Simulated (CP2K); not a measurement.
**C3H5FSe (SMILES C=C(F)C[SeH]): a chain of runs**

We compute a structure relaxation (GFN0-xTB), then a structure relaxation, then a band of images between two shapes (GFN0-xTB) of C3H5FSe. 

The calculation is run with CP2K 2026.2.

3 further runs of the same task are left out: 2 that didn't finish, 1 set aside as unsound or not needed.

### 1 The system as given

The species is C3H5FSe (10 atoms), meant as a singlet with charge 0. As SMILES, `C=C(F)C[SeH]`. The shape comes from GFN2-xTB, which is rough for such elements, and wasn't checked as a minimum. This is one conformer, not always the lowest. The run starts from this shape.

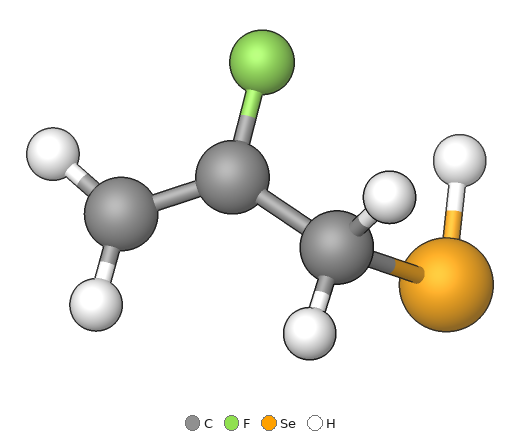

Viewed from a chosen angle; carbon grey, fluorine green, selenium orange, hydrogen white.

### 2 A structure relaxation at GFN0-xTB (run 1)

molecule.xyz reads:

```xyz
10

C     -1.031920     0.652940     1.140110
C      0.052840     0.160380     0.571640
F      1.272410     0.616150     0.948650
C      0.142160    -0.853290    -0.502010
Se     0.618130     0.006040    -2.239720
H     -0.966240     1.400970     1.908940
H     -2.007430     0.312520     0.848960
H     -0.812510    -1.348340    -0.666280
H      0.923060    -1.585670    -0.291370
H      1.809500     0.638300    -1.718920
```

gas.inp reads:

```
&GLOBAL
 PROJECT_NAME gas
 RUN_TYPE GEO_OPT
 PRINT_LEVEL LOW
&END

&FORCE_EVAL
 METHOD QUICKSTEP
 &DFT
  CHARGE 0
  MULTIPLICITY 1
  &QS
   METHOD XTB
   EPS_DEFAULT 1.0E-10
   &XTB
    GFN_TYPE 0
    CHECK_ATOMIC_CHARGES F
   &END
  &END
  &POISSON
   PERIODIC NONE
   POISSON_SOLVER ANALYTIC
  &END
  &SCF
   SCF_GUESS ATOMIC
   EPS_SCF 1.0E-06
   MAX_SCF 150
   ADDED_MOS 8
   &DIAGONALIZATION
    ALGORITHM STANDARD
   &END
   &MIXING
    METHOD DIRECT_P_MIXING
    ALPHA 0.4
   &END
   &SMEAR ON
    METHOD FERMI_DIRAC
    ELECTRONIC_TEMPERATURE [K] 300
   &END
  &END
  &PRINT
   &MOMENTS
    PERIODIC F
    REFERENCE COM
    MAX_MOMENT 1
   &END
   &MULLIKEN OFF
   &END
   &HIRSHFELD OFF
   &END
  &END
 &END
 &SUBSYS
  &CELL
   ABC [angstrom] 15.8 15 16.1
   PERIODIC NONE
  &END
  &TOPOLOGY
   COORD_FILE_NAME molecule.xyz
   COORD_FILE_FORMAT XYZ
   &CENTER_COORDINATES
   &END
  &END
 &END
&END

&MOTION
 &GEO_OPT
  OPTIMIZER BFGS
  MAX_ITER 100
  MAX_FORCE 4.5E-04
  RMS_FORCE 3.0E-04
 &END
 &PRINT
  &TRAJECTORY
   &EACH
    GEO_OPT 1
   &END
  &END
  &FORCES ON
   &EACH
    GEO_OPT 1
   &END
  &END
  &RESTART OFF
  &END
  &RESTART_HISTORY OFF
  &END
 &END
&END
```

Launch:

```sh
$ OMP_NUM_THREADS=1 cp2k.psmp -i gas.inp -o gas.out
```

What it wrote:

```text
CP2K| version string:                                       CP2K version 2026.2
 CP2K| Input file name                                                   gas.inp

 GLOBAL| Basis set file name                                           BASIS_SET
 GLOBAL| Potential file name                                           POTENTIAL
 GLOBAL| Coordinate file name                                       molecule.xyz
 GLOBAL| Method name                                                        CP2K
 GLOBAL| Project name                                                        gas
 GLOBAL| Run type                                                        GEO_OPT
 GLOBAL| FFT library                                                       FFTW3
 GLOBAL| Diagonalization library                                       ScaLAPACK
 GLOBAL| Global print level                                                  LOW
 GLOBAL| Total number of message passing processes                             1
 GLOBAL| Number of threads for this process                                    1
 GLOBAL| CPU model name                                                  UNKNOWN

 GENERATE|  Preliminary Number of Bonds generated:                             0
 GENERATE|  Achieved consistency in connectivity generation.

 TOTAL NUMBERS AND MAXIMUM NUMBERS

  Total number of            - Atomic kinds:                                   4
                             - Atoms:                                         10
                             - Shell sets:                                    21
                             - Shells:                                        21
                             - Primitive Cartesian functions:                146
                             - Cartesian basis functions:                     36
                             - Spherical basis functions:                     35

  Maximum angular momentum of the orbital basis functions:                     2
                        added MOs                                         8    0
                        --------------------------------------------------------
                        Smear method:                                FERMI_DIRAC
                        Electronic temperature [K]:                        300.0
                        Electronic temperature [a.u.]:                  9.50E-04
                        Accuracy threshold:                             1.00E-10
                        --------------------------------------------------------
                        No outer SCF

 BFGS| Use rational function optimization for step estimation:                NO
 BFGS| Use model Hessian for initial guess:                                  YES
 BFGS| Restart Hessian:                                                       NO
 BFGS| Trust radius:                                                       0.472

 *******************************************************************************
 ***                     STARTING GEOMETRY OPTIMIZATION                      ***
 ***                                   BFGS                                  ***
 *******************************************************************************
 EEQ| Molecular solver time[s]                                             0.000

 Extrapolation method: initial_guess

 Number of electrons:                                                         30
 Number of occupied orbitals:                                                 15
 Number of molecular orbitals:                                                23

 Number of orbital functions:                                                 35
 Number of independent orbital functions:                                     35

 Diagonalization                       Time:      0.00            -16.1836135853
  Core Hamiltonian energy:                                    -16.29930041661882
  Repulsive potential energy:                                   0.16270549938010
  SRB Correction energy:                                       -0.01283368486759
  Charge equilibration energy:                                 -0.04450407100923
  Dispersion energy:                                           -0.00251459709013
  Electronic entropic energy:                                  -0.00000000000000
  Fermi energy:                                                -0.30336578985350

  Total energy:                                               -16.18361358533808

 TB_DIPOLE| Dipole type                                             non-periodic
 TB_DIPOLE| Ref. Point [Bohr]      15.95676613      14.49855137      13.56465652
 TB_DIPOLE| Moment [a.u.]          -0.25262630      -0.47692863       0.14904491
 TB_DIPOLE| Moment [Debye]         -0.64211193      -1.21223155       0.37883435
 TB_DIPOLE| Derivative [a.u.]       0.00000000       0.00000000       0.00000000
 EEQ| Molecular solver time[s]                                             0.000
 EEQ| Molecular solver time[s]                                             0.000

 ENERGY| Total FORCE_EVAL ( QS ) energy [hartree]            -16.183613585338080

 OPT| **************************************************************************
 OPT| Step number                                                              0
 OPT| Optimization method                                                   BFGS
 OPT| Total energy [hartree]                                      -16.1836135853
 OPT| Used time [s]                                                        0.007
 OPT| **************************************************************************
 OPT| Estimated peak process memory [MiB]                                    141

[... 21 lines left out ...]
  Fermi energy:                                                -0.30186408924894
[... 59 lines left out ...]
  Repulsive potential energy:                                   0.16825583939265
[... 39 lines left out ...]
 OPT| Convergence limit for maximum gradient                        0.0004500000
[... 46 lines left out ...]
 OPT| Total energy [hartree]                                      -16.1848412765
[... 51 lines left out ...]
 TB_DIPOLE| Dipole type                                             non-periodic
[... 57 lines left out ...]
  Charge equilibration energy:                                 -0.04438907905559
[... 41 lines left out ...]
 OPT| Convergence limit for RMS gradient                            0.0003000000
[... 53 lines left out ...]
 OPT| Maximum step size is converged                                          NO
[... 42 lines left out ...]
 TB_DIPOLE| Moment [a.u.]          -0.13334574      -0.47032469       0.13843794
[... 57 lines left out ...]
  Electronic entropic energy:                                  -0.00000000000000
[... 59 lines left out ...]
  Core Hamiltonian energy:                                    -16.30637985585650
[... 37 lines left out ...]
 OPT| RMS step size is converged                                              NO
[... 40 lines left out ...]
 TB_DIPOLE| Derivative [a.u.]       0.00000000       0.00000000       0.00000000
[... 58 lines left out ...]
  Total energy:                                               -16.18504527781351
[... 58 lines left out ...]
  SRB Correction energy:                                       -0.01280297337791
[... 39 lines left out ...]
 OPT| Maximum gradient is converged                                           NO
[... 55 lines left out ...]
 OPT| Convergence limit for maximum step size                       0.0030000000
[... 42 lines left out ...]
 TB_DIPOLE| Ref. Point [Bohr]      16.04868193      14.50478860      13.51948092
[... 57 lines left out ...]
  Dispersion energy:                                           -0.00252158500879
[... 41 lines left out ...]
 OPT| RMS gradient is converged                                               NO
[... 55 lines left out ...]
 OPT| Convergence limit for RMS step size                           0.0015000000
[... 40 lines left out ...]
 TB_DIPOLE| Moment [Debye]         -0.46680350      -1.22747446       0.50880521
[... 57 lines left out ...]
  Fermi energy:                                                -0.29862416476591
[... 59 lines left out ...]
  Repulsive potential energy:                                   0.16760416794488
[... 39 lines left out ...]
 OPT| Convergence limit for maximum gradient                        0.0004500000
[... 46 lines left out ...]
 OPT| Total energy [hartree]                                      -16.1851671077
[... 51 lines left out ...]
 TB_DIPOLE| Dipole type                                             non-periodic
[... 57 lines left out ...]
  Charge equilibration energy:                                 -0.04441640756350
[... 41 lines left out ...]
 OPT| Convergence limit for RMS gradient                            0.0003000000
[... 53 lines left out ...]
 OPT| Maximum step size is converged                                          NO
[... 42 lines left out ...]
 TB_DIPOLE| Moment [a.u.]          -0.17932190      -0.48183934       0.19909283
[... 57 lines left out ...]
  Electronic entropic energy:                                  -0.00000000000000
[... 59 lines left out ...]
  Core Hamiltonian energy:                                    -16.30584675030697
[... 37 lines left out ...]
 OPT| RMS step size is converged                                              NO
[... 40 lines left out ...]
 TB_DIPOLE| Derivative [a.u.]       0.00000000       0.00000000       0.00000000
[... 58 lines left out ...]
  Total energy:                                               -16.18517686411071
[... 58 lines left out ...]
  SRB Correction energy:                                       -0.01281021632906
[... 39 lines left out ...]
 OPT| Maximum gradient is converged                                          YES
[... 55 lines left out ...]
 OPT| Convergence limit for maximum step size                       0.0030000000
[... 42 lines left out ...]
 TB_DIPOLE| Ref. Point [Bohr]      16.07327181      14.51282289      13.49891315
[... 57 lines left out ...]
  Dispersion energy:                                           -0.00251875235406
[... 41 lines left out ...]
 OPT| RMS gradient is converged                                              YES
[... 18 lines left out ...]
  Core Hamiltonian energy:                                    -16.30581166663134
  Repulsive potential energy:                                   0.16748674294539
  SRB Correction energy:                                       -0.01281248554949
  Charge equilibration energy:                                 -0.04433516759886
  Dispersion energy:                                           -0.00251876313599
  Electronic entropic energy:                                  -0.00000000000000
  Fermi energy:                                                -0.29828920514448

  Total energy:                                               -16.18517885442080

 TB_DIPOLE| Dipole type                                             non-periodic
 TB_DIPOLE| Ref. Point [Bohr]      16.07172122      14.51291039      13.49932973
 TB_DIPOLE| Moment [a.u.]          -0.17340764      -0.49377575       0.19523921
 TB_DIPOLE| Moment [Debye]         -0.44075821      -1.25505264       0.49624853
 TB_DIPOLE| Derivative [a.u.]       0.00000000       0.00000000       0.00000000
 EEQ| Molecular solver time[s]                                             0.000
 EEQ| Molecular solver time[s]                                             0.000

 ENERGY| Total FORCE_EVAL ( QS ) energy [hartree]            -16.185178854420801

 OPT| **************************************************************************
 OPT| Step number                                                             33
 OPT| Optimization method                                                   BFGS
 OPT| Total energy [hartree]                                      -16.1851788544
 OPT| Effective energy change [hartree]                            -0.0000000270
 OPT| Predicted energy change [hartree]                            -0.0000000216
 OPT| Scaling factor                                                0.0000000000
 OPT| Step size                                                     0.0013772235
 OPT| Trust radius                                                  0.4724315332
 OPT| Decrease in energy                                                     YES
 OPT| Used time [s]                                                        0.008
 OPT|
 OPT| Maximum step size                                             0.0013772235
 OPT| Convergence limit for maximum step size                       0.0030000000
 OPT| Maximum step size is converged                                         YES
 OPT|
 OPT| RMS step size                                                 0.0005584374
 OPT| Convergence limit for RMS step size                           0.0015000000
 OPT| RMS step size is converged                                             YES
 OPT|
 OPT| Maximum gradient                                              0.0000204755
 OPT| Convergence limit for maximum gradient                        0.0004500000
 OPT| Maximum gradient is converged                                          YES
 OPT|
 OPT| RMS gradient                                                  0.0000082394
 OPT| Convergence limit for RMS gradient                            0.0003000000
 OPT| RMS gradient is converged                                              YES
 OPT| **************************************************************************
 OPT| Estimated peak process memory after this step [MiB]                    142

 *******************************************************************************
 ***                    GEOMETRY OPTIMIZATION COMPLETED                      ***
 *******************************************************************************

 write_final_structure: Optimization converged, writing XYZ file gladly:
  gas-FINAL-1_33.xyz

 write_final_structure: Optimization converged, writing CIF file gladly:
  gas-FINAL-1_33.cif

 write_final_structure: Done!

                    Reevaluating energy at the minimum
 EEQ| Molecular solver time[s]                                             0.000

 Extrapolation method: ASPC

 Number of electrons:                                                         30
 Number of occupied orbitals:                                                 15
 Number of molecular orbitals:                                                23

 Number of orbital functions:                                                 35
 Number of independent orbital functions:                                     35

 Diagonalization                       Time:      0.00            -16.1851788544
  Core Hamiltonian energy:                                    -16.30581166663134
  Repulsive potential energy:                                   0.16748674294539
  SRB Correction energy:                                       -0.01281248554949
  Charge equilibration energy:                                 -0.04433516759886
  Dispersion energy:                                           -0.00251876313599
  Electronic entropic energy:                                  -0.00000000000000
  Fermi energy:                                                -0.29828920514448

  Total energy:                                               -16.18517885442080

 TB_DIPOLE| Dipole type                                             non-periodic
 TB_DIPOLE| Ref. Point [Bohr]      16.07172122      14.51291039      13.49932973
 TB_DIPOLE| Moment [a.u.]          -0.17340764      -0.49377575       0.19523921
 TB_DIPOLE| Moment [Debye]         -0.44075821      -1.25505264       0.49624853
 TB_DIPOLE| Derivative [a.u.]       0.00000000       0.00000000       0.00000000

 ENERGY| Total FORCE_EVAL ( QS ) energy [hartree]            -16.185178854420801

 MEMORY| Estimated peak process memory [MiB]                                 142

 -------------------------------------------------------------------------------
 -                                                                             -
 -                                T I M I N G                                  -
 -                                                                             -
 -------------------------------------------------------------------------------
 SUBROUTINE                       CALLS  ASD         SELF TIME        TOTAL TIME
                                MAXIMUM       AVERAGE  MAXIMUM  AVERAGE  MAXIMUM
 CP2K                                 1  1.0    0.002    0.002    0.285    0.285
 cp_geo_opt                           1  2.0    0.000    0.000    0.273    0.273
 geoopt_bfgs                          1  3.0    0.005    0.005    0.273    0.273
 cp_eval_at                          35  4.0    0.003    0.003    0.248    0.248
 qs_forces                           34  5.0    0.002    0.002    0.239    0.239
 qs_energies                         35  6.0    0.001    0.001    0.195    0.195
 init_scf_run                        35  7.0    0.000    0.000    0.092    0.092
 scf_env_initial_rho_setup           35  8.0    0.000    0.000    0.087    0.087
 wfi_extrapolate                     35  9.0    0.001    0.001    0.085    0.085
 build_gfn0_xtb_matrices             69  7.0    0.068    0.068    0.082    0.082
 dbcsr_multiply_generic             264 11.8    0.005    0.005    0.070    0.070
 cp_dbcsr_sm_fm_multiply            160 10.4    0.001    0.001    0.055    0.055
 cp_dbcsr_plus_fm_fm_t              104 10.0    0.001    0.001    0.049    0.049
 qs_energies_init_hamiltonians       35  7.0    0.000    0.000    0.046    0.046
 do_nonscf                           35  7.0    0.002    0.002    0.034    0.034
 -------------------------------------------------------------------------------

 -------------------------------------------------------------------------------
```

Wall time 0.48 s (1 thread of Arm Neoverse V2, shared host).

Step by step:

```tsv
step	energy from the first frame kept (eV)	largest force (eV/Å)
1	0.0000	0.5480
3	-0.0061	0.0516
5	-0.0072	0.0808
7	-0.0080	0.0242
9	-0.0093	0.1232
11	-0.0116	0.1204
13	-0.0134	0.0538
15	-0.0143	0.0813
17	-0.0148	0.0202
19	-0.0149	0.0154
21	-0.0150	0.0107
23	-0.0150	0.0183
25	-0.0151	0.0093
27	-0.0152	0.0153
29	-0.0152	0.0102
31	-0.0153	0.0077
33	-0.0153	0.0015
34	-0.0153	0.0015
```

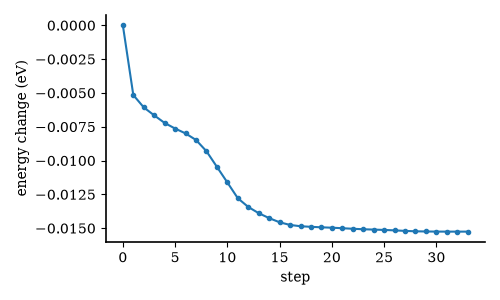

Energy along the run.

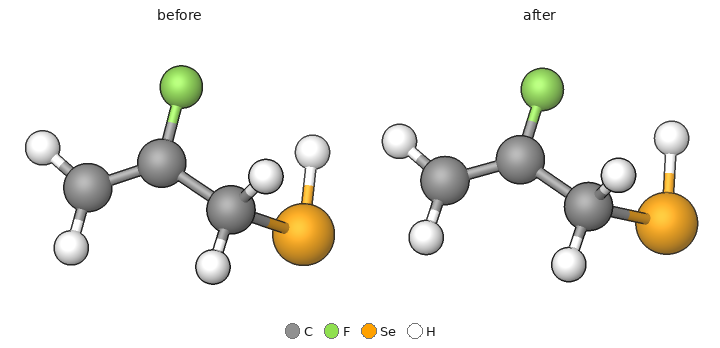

Before and after, at one scale.

After the run. Bond lengths: C1–C2 1.316 Å, C2–F3 1.326 Å, C2–C4 1.475 Å, C4–Se5 1.964 Å, C1–H6 1.080 Å, C1–H7 1.078 Å, C4–H8 1.086 Å, C4–H9 1.089 Å, Se5–H10 1.457 Å. Some angles: C1–C2–F3 119.9°, C1–C2–C4 127.9°, F3–C2–C4 112.2°, C2–C4–Se5 110.8°, C2–C1–H6 121.9°, C2–C1–H7 120.7°, C2–C4–H8 110.3°, C2–C4–H9 110.4°, Se5–C4–H8 107.8°, Se5–C4–H9 107.6°.

(Part 1 of 3 ends here.)
